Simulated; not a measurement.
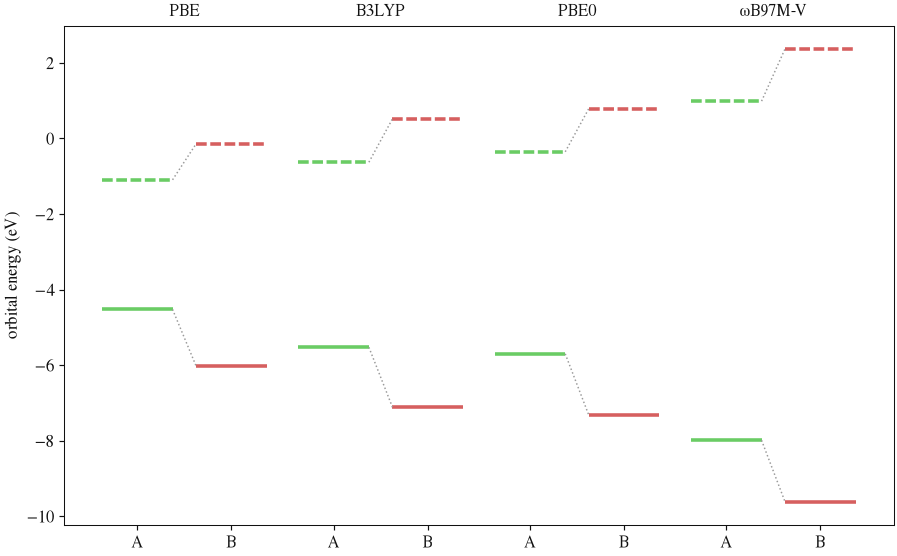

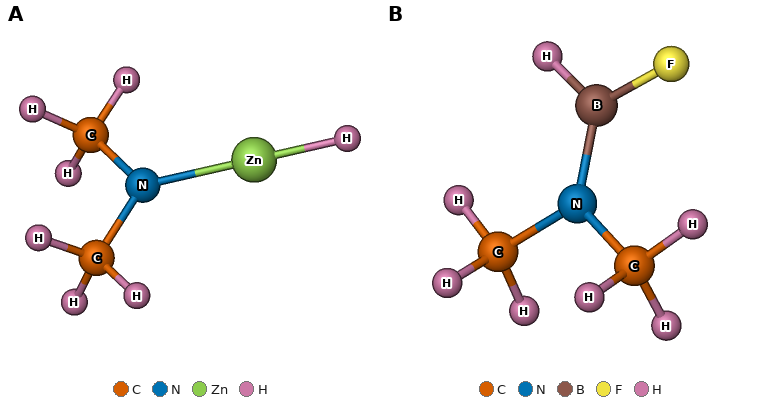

One change: A, C₂H₇NZn (SMILES C[N](C)[ZnH]), becomes B, C₂H₇BFN (SMILES CN(C)BF). ZnH on N is replaced by BHF (bound through B). HOMO (solid) and LUMO (dashed) computed in def2-TZVPP at PBE0-D4/def2-TZVP geometries, both minima by their frequencies, gas phase. Empty levels above zero depend strongly on the basis.

What does the change do to HOMO and LUMO?

PBE: the HOMO falls by 1.50 eV, the LUMO rises by 0.95 eV, and the separation goes from 3.43 to 5.88 eV. B3LYP: the HOMO falls by 1.59 eV, the LUMO rises by 1.15 eV, and the separation goes from 4.90 to 7.63 eV. PBE0: the HOMO falls by 1.62 eV, the LUMO rises by 1.14 eV, and the separation goes from 5.35 to 8.11 eV. ωB97M-V: the HOMO falls by 1.64 eV, the LUMO rises by 1.39 eV, and the separation goes from 8.98 to 12.00 eV.

Do the functionals agree on the effect?

They agree on the direction for both levels; the HOMO shift lies between −1.64 and −1.50 eV and the LUMO shift between 0.95 and 1.39 eV, while the separations themselves differ by up to 6.1 eV between functionals.

Known limits of this run: one conformer of each flexible molecule.
